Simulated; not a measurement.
## Electronic structure of CH₇GeNZn in real space

The calculation's input:

```
crystal:
  periodic: [false, false, false]
  atoms:
    - { symbol: C, position_ang: [-0.5549, 1.12, -0.6422] }
    - { symbol: Ge, position_ang: [-0.2859, -0.4267, 0.4196] }
    - { symbol: "N", position_ang: [1.4061, -0.3514, 1.1198] }
    - { symbol: Zn, position_ang: [-0.4519, -2.6254, -1.1246] }
    - { symbol: H, position_ang: [-1.6258, 1.1163, -1.0952] }
    - { symbol: H, position_ang: [-0.5021, 2.0835, -0.0187] }
    - { symbol: H, position_ang: [0.164, 1.2106, -1.4748] }
    - { symbol: H, position_ang: [-1.2777, -0.4649, 1.5666] }
    - { symbol: H, position_ang: [2.0989, -0.2465, 0.3681] }
    - { symbol: H, position_ang: [1.5057, 0.5397, 1.6976] }
    - { symbol: H, position_ang: [-0.4111, -2.0123, -0.7956] }
basis:
  gaussian: { orbitals: def2-SVP }
hamiltonian:
  xc: r2scan
relax:
  f_tol: 0.015
  max_steps: 40
output:
  orbitals: {}
```

Launched as:

```sh
dft run input.yaml --threads 2 --pin off --max-ram 3072MiB --backend cpu --events-out ev --progress --plain --runs-dir out
```

The fields are those of the run's last geometry, not of the input's.

At this geometry the atoms fall into two loosely joined parts.

Method: RKS r2SCAN/def2-SVP.

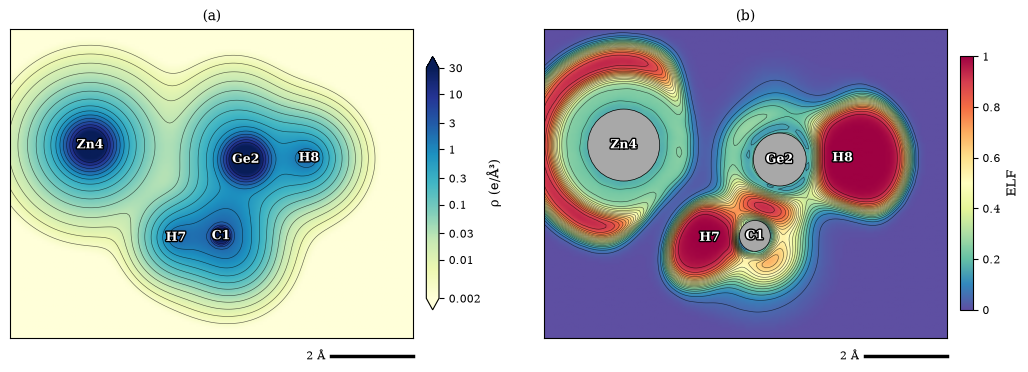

Figure 1. (a) total electron density; (b) electron localisation function on the plane of atoms Ge2, C1 and H7. Grey discs cover the atomic cores in the ELF map.

Q: Read the bonding off the picture.

A: The plane passes through C, Ge, Zn and H nuclei. C–Ge (1.96 Å): the density is about 0.87 e/Å³ at the midpoint; the ELF peaks at about 0.95 in the valence shell of C, 0.7 Å from its nucleus, and is about 0.70 at the midpoint. C–H (1.10 Å): ρ is about 1.9 e/Å³ halfway; the ELF climbs to about 1 towards the hydrogen, as it does in any bond to H; a covalent bond by its length. Ge–H (1.54 Å): the density is about 1 e/Å³ at the midpoint; the ELF climbs to about 1 towards the hydrogen.

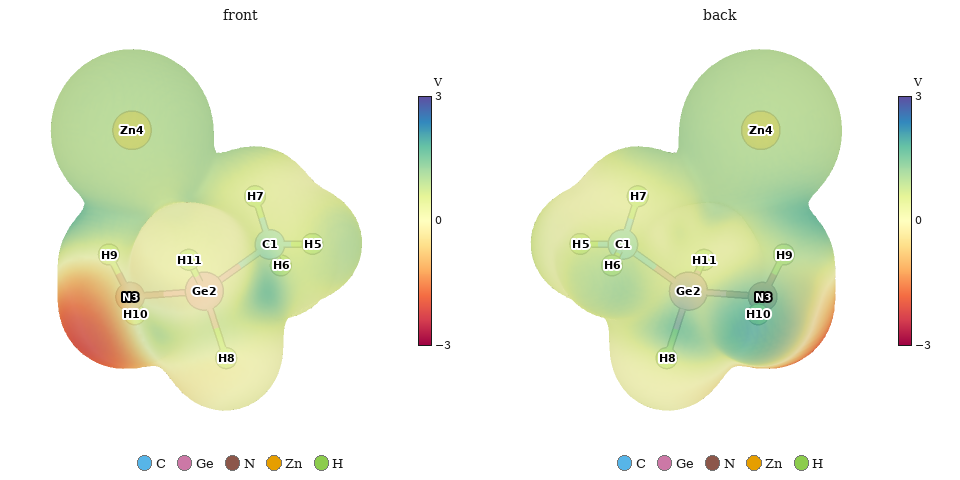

Figure 2. The molecular electrostatic potential painted on the density surface at 0.004 e/bohr³, seen from the front and from behind; the colour scale runs from red (negative) to blue (positive).

Q: Where is the surface potential most negative and most positive?

A: The most negative region (about −2.1 V) lies over N3, the most positive (about +1.9 V) over H10. N3 is a likely acceptor of a hydrogen bond.

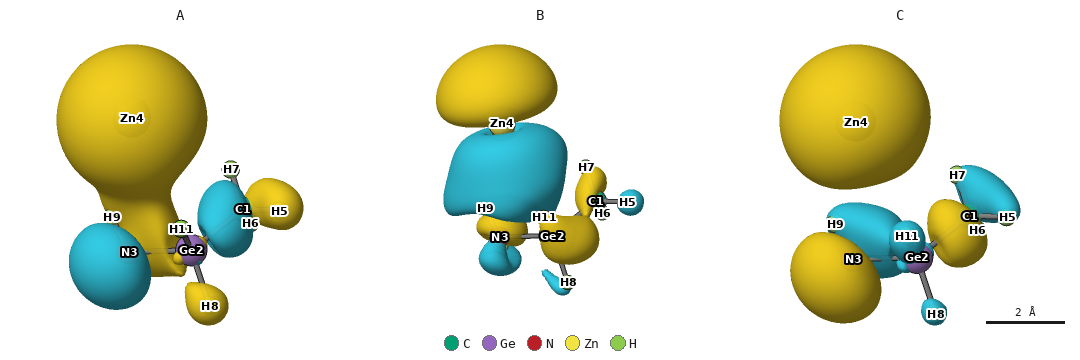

Figure 3. Three frontier orbitals at ±0.06 Å⁻³ᐟ² (yellow and cyan are the two phases), in no order.

Q: Order the three orbitals by energy and name them.

A: A is the HOMO−1 (−6.01 eV). It lies mainly on Zn4 (about 50 %), N3 (about 30 %) and Ge2 (about 5 %). C is the HOMO (−5.65 eV). It lies mainly on Zn4 (about 45 %) and N3 (about 35 %). B is the LUMO (−0.45 eV). By Hirshfeld shares it lies mainly on Zn4 (about 65 %), Ge2 (about 10 %), N3 (about 10 %) and H9 (about 5 %).

Q: What is the HOMO–LUMO gap?

A: 5.20 eV between the orbital energies.

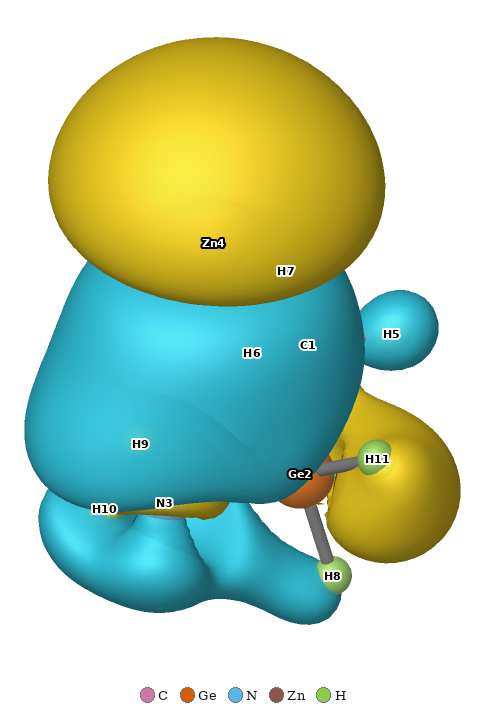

Figure 4. One frontier orbital at ±0.05 Å⁻³ᐟ² (yellow and cyan are the two phases), seen at an oblique angle.

Q: Which orbital is it: HOMO or LUMO?

A: The LUMO, at −0.45 eV. It lies mainly on Zn4 (about 65 %), Ge2 (about 10 %), N3 (about 10 %) and H9 (about 5 %).

Time and hardware: the r2SCAN/def2-SVP relaxation behind this (11 atoms in its input) took 2.2 min of wall time on 2 threads of Arm Neoverse V1, with a peak memory of 0.21 GiB. The host was shared, and the program was a development build.
